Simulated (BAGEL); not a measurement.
**C3H4F2 (SMILES F/C=C/CF) at HF/6-31G(d) (density fitting with qzvpp-jkfit, spherical functions)**

What is the vertical ionisation energy of C3H4F2 at HF/6-31G* (density fitting with qzvpp-jkfit, spherical functions)? 

The calculation is run with BAGEL 1.2.2.

## Step 1: The molecule

C3H4F2: 9 atoms, total charge 0, spin state singlet. SMILES: `F/C=C/CF`. The coordinates come from a PBE0-D4/def2-TZVP relaxation. This is one conformer, not always the lowest.

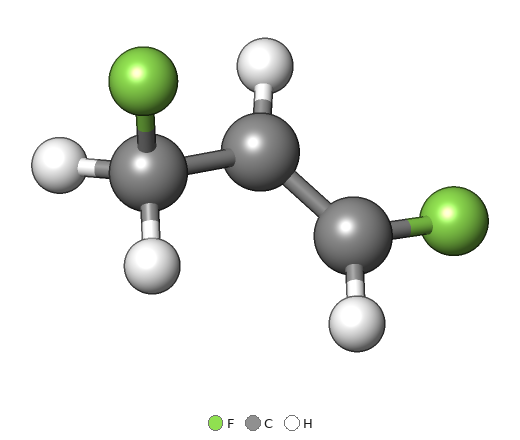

Viewed from a chosen angle; fluorine green, carbon grey, hydrogen white.

## Step 2: A single-point energy at HF/6-31G(d) (density fitting with qzvpp-jkfit, spherical functions)

The input, job.json:

```json
{ "bagel": [

{
  "title": "molecule",
  "basis": "6-31gs.json",
  "df_basis": "qzvpp-jkfit",
  "angstrom": "true",
  "geometry": [
    { "atom": "F", "xyz": [      -2.209900,      -0.026000,       1.314000 ] },
    { "atom": "C", "xyz": [      -1.254900,      -0.268300,       0.418300 ] },
    { "atom": "C", "xyz": [      -0.069300,       0.309000,       0.473200 ] },
    { "atom": "C", "xyz": [       0.980100,      -0.003600,      -0.525800 ] },
    { "atom": "F", "xyz": [       1.279200,       1.118700,      -1.286000 ] },
    { "atom": "H", "xyz": [      -1.566100,      -0.985700,      -0.334400 ] },
    { "atom": "H", "xyz": [       0.150200,       1.024100,       1.258600 ] },
    { "atom": "H", "xyz": [       0.654400,      -0.794800,      -1.207600 ] },
    { "atom": "H", "xyz": [       1.910300,      -0.315800,      -0.041200 ] }
  ]
},

{ "title": "hf" },

{ "title": "print", "file": "orbitals.molden", "orbitals": "true" }

]}
```

The basis set 6-31G* is read from a file made from the Basis Set Exchange's data (not shown).

The run is started by

```console
BAGEL_NUM_THREADS=1 BAGEL job.json > job.out
```

What it wrote:

```text
* using 1 threads per process

  ===============================================================
  ===============================================================

  *** Geometry ***

  { "atom" : "F", "xyz" : [     -4.176106,     -0.049133,      2.483100 ] },
  { "atom" : "C", "xyz" : [     -2.371417,     -0.507014,      0.790472 ] },
  { "atom" : "C", "xyz" : [     -0.130958,      0.583925,      0.894218 ] },
  { "atom" : "C", "xyz" : [      1.852121,     -0.006803,     -0.993618 ] },
  { "atom" : "F", "xyz" : [      2.417338,      2.114037,     -2.430188 ] },
  { "atom" : "H", "xyz" : [     -2.959500,     -1.862703,     -0.631924 ] },
  { "atom" : "H", "xyz" : [      0.283837,      1.935269,      2.378409 ] },
  { "atom" : "H", "xyz" : [      1.236637,     -1.501954,     -2.282033 ] },
  { "atom" : "H", "xyz" : [      3.609944,     -0.596776,     -0.077857 ] },

  Number of auxiliary basis functions:      451

  Since a DF basis is specified, we compute 2- and 3-index integrals:
    o Being stored without compression. Storage requirement is 0.022 GB

  Number of basis functions:       78
  Number of electrons      :       40

    * METHOD: MOLECULE                             0.17

  *** RHF ***

  === Nuclear Repulsion ===
   165.3018496539

      * DIIS with orbital gradients will be used.

  === RHF iteration (6-31gs.json) ===
      0       -314.57744239          0.01942843           0.04
      1       -314.71027726          0.01107048           0.04
      2       -314.75940715          0.00186475           0.04
      3       -314.76136209          0.00039261           0.04
      4       -314.76145930          0.00014444           0.04
      5       -314.76147476          0.00004433           0.04
      6       -314.76147695          0.00002469           0.04
      7       -314.76147744          0.00000549           0.04
      8       -314.76147747          0.00000235           0.04
      9       -314.76147747          0.00000098           0.04
     10       -314.76147747          0.00000030           0.04
     11       -314.76147747          0.00000011           0.04
     12       -314.76147747          0.00000003           0.04
     13       -314.76147747          0.00000001           0.04
     14       -314.76147747          0.00000000           0.04
    * SCF iteration converged.

    * Permanent dipole moment:
           (   -0.143669,     0.767944,    -0.063521) a.u.

    * METHOD: HF                                   0.68

    * METHOD: PRINT                                0.01

  ===============================================================
```

Wall time 0.99 s (1 thread of Arm Neoverse V2, shared host); peak memory 0.1 GiB.

## Step 3: The doublet cation, same level

The input, hf.json:

```json
{ "bagel" : [

{
  "title" : "molecule",
  "basis" : "6-31gs.json",
  "df_basis" : "qzvpp-jkfit",
  "angstrom" : true,
  "geometry" : [
    { "atom" : "F", "xyz" : [   -2.209900,   -0.026000,    1.314000 ] },
    { "atom" : "C", "xyz" : [   -1.254900,   -0.268300,    0.418300 ] },
    { "atom" : "C", "xyz" : [   -0.069300,    0.309000,    0.473200 ] },
    { "atom" : "C", "xyz" : [    0.980100,   -0.003600,   -0.525800 ] },
    { "atom" : "F", "xyz" : [    1.279200,    1.118700,   -1.286000 ] },
    { "atom" : "H", "xyz" : [   -1.566100,   -0.985700,   -0.334400 ] },
    { "atom" : "H", "xyz" : [    0.150200,    1.024100,    1.258600 ] },
    { "atom" : "H", "xyz" : [    0.654400,   -0.794800,   -1.207600 ] },
    { "atom" : "H", "xyz" : [    1.910300,   -0.315800,   -0.041200 ] }
  ]
},
{
  "title" : "uhf",
  "charge" : 1,
  "nopen" : 1
},
{
  "title" : "print",
  "file" : "orbitals.molden",
  "orbitals" : true
}

]}
```

The basis set 6-31G* is read from a file made from the Basis Set Exchange's data (not shown).

The run is started by

```console
BAGEL_NUM_THREADS=1 BAGEL hf.json > hf.out
```

What it wrote:

```text
* using 1 threads per process

  ===============================================================
  ===============================================================

  *** Geometry ***

  { "atom" : "F", "xyz" : [     -4.176106,     -0.049133,      2.483100 ] },
  { "atom" : "C", "xyz" : [     -2.371417,     -0.507014,      0.790472 ] },
  { "atom" : "C", "xyz" : [     -0.130958,      0.583925,      0.894218 ] },
  { "atom" : "C", "xyz" : [      1.852121,     -0.006803,     -0.993618 ] },
  { "atom" : "F", "xyz" : [      2.417338,      2.114037,     -2.430188 ] },
  { "atom" : "H", "xyz" : [     -2.959500,     -1.862703,     -0.631924 ] },
  { "atom" : "H", "xyz" : [      0.283837,      1.935269,      2.378409 ] },
  { "atom" : "H", "xyz" : [      1.236637,     -1.501954,     -2.282033 ] },
  { "atom" : "H", "xyz" : [      3.609944,     -0.596776,     -0.077857 ] },

  Number of auxiliary basis functions:      451

  Since a DF basis is specified, we compute 2- and 3-index integrals:
    o Being stored without compression. Storage requirement is 0.022 GB

  Number of basis functions:       78
  Number of electrons      :       40

    * METHOD: MOLECULE                             0.17

  *** Open-shell HF ***

  === Nuclear Repulsion ===
   165.3018496539

      * DIIS with orbital gradients will be used.

  === UHF iteration (6-31gs.json) ===
      0       -314.19655398          0.04328138           0.08
      1       -314.33918537          0.02837421           0.09
      2       -314.38615500          0.01885510           0.09
      3       -314.42196614          0.00143274           0.09
      4       -314.42285995          0.00061054           0.08
      5       -314.42302070          0.00031010           0.08
      6       -314.42310576          0.00015007           0.09
      7       -314.42312215          0.00007652           0.08
      8       -314.42312754          0.00003488           0.08
      9       -314.42312885          0.00001391           0.09
     10       -314.42312901          0.00000691           0.08
     11       -314.42312904          0.00000301           0.09
     12       -314.42312905          0.00000153           0.09
     13       -314.42312906          0.00000067           0.08
     14       -314.42312906          0.00000033           0.08
     15       -314.42312906          0.00000018           0.09
     16       -314.42312906          0.00000009           0.08
     17       -314.42312906          0.00000005           0.08
     18       -314.42312906          0.00000003           0.08
     19       -314.42312906          0.00000001           0.09
     20       -314.42312906          0.00000001           0.08
    * SCF iteration converged.

    * S^2 (UHF) is 0.7553

    * Permanent dipole moment:
           (    0.317239,     1.124517,    -0.605280) a.u.

    * METHOD: UHF                                  1.88

    * METHOD: PRINT                                0.01

  ===============================================================
```

Wall time 2.2 s (1 thread of Arm Neoverse V2, shared host); peak memory 0.1 GiB.

## Step 4: Results

At HF/6-31G* (density fitting with qzvpp-jkfit, spherical functions):

| quantity | value |
| --- | --- |
| singlet C3H4F2: total energy | -314.76148 Eh |
| singlet C3H4F2: dipole moment | 1.99 D |
| singlet C3H4F2: HOMO energy | -10.52 eV |
| singlet C3H4F2: LUMO energy | 4.52 eV |
| singlet C3H4F2: HOMO–LUMO gap | 15.04 eV |
| doublet cation: total energy | -314.42313 Eh |
| doublet cation: ⟨S²⟩ | 0.755 |
| vertical ionisation energy (to the doublet cation) | 9.207 eV |

What this shows: Removing an electron at fixed nuclei costs 9.21 eV (212 kcal/mol). −ε(HOMO) before ionisation, 10.52 eV, is 1.31 eV above this ionisation energy.
